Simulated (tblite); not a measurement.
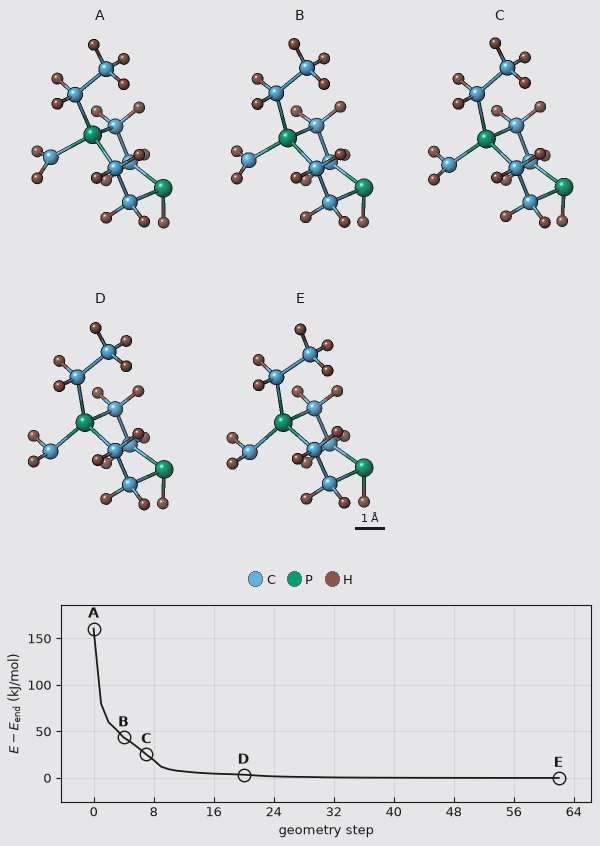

Frames of a relaxation of C$_{7}$H$_{16}$P$_{2}$, marked on the history of the run. Style: ball-and-stick. Shown from a free direction.

These are results of tblite 0.8.0, GFN2-xTB geometry optimisation, gas phase, not measurements. 

Describe the path.

Answer. Over 62 geometry steps the energy falls by 160.6 kJ/mol. The largest move after the best rigid fit is that of a C atom, 0.50 Å. By element the largest moves are C 0.50 Å, P 0.39 Å, H 0.27 Å. Some distances before and after: C–P 1.761 → 1.887 Å, C–P 1.743 → 1.833 Å, C–P 1.751 → 1.703 Å, H–P 1.419 → 1.400 Å. Bond angles that change, for instance: C–P–C 101.2° → 128.2°, C–P–C 116.6° → 102.9°, C–P–C 116.0° → 102.9°. From step 0 to 4: a P atom moves most (0.22 Å), energy −117.0 kJ/mol. From step 4 to 7: a C atom moves most (0.19 Å), energy −18.1 kJ/mol. From step 7 to 20: H atoms move most (0.17 Å), energy −22.0 kJ/mol. From step 20 to 62: H atoms move most (0.19 Å), energy −3.49 kJ/mol.

```tsv
step	E − E(0), kJ/mol
0	0.00
1	-80.87
2	-100.71
3	-108.34
4	-117.02
5	-122.33
6	-128.43
7	-135.13
8	-141.33
9	-148.46
10	-151.16
13	-154.37
15	-155.55
18	-156.48
21	-157.58
24	-158.88
26	-159.29
29	-159.64
32	-160.05
35	-160.21
37	-160.30
40	-160.36
43	-160.44
46	-160.48
48	-160.49
51	-160.52
54	-160.55
57	-160.57
59	-160.58
62	-160.59
```
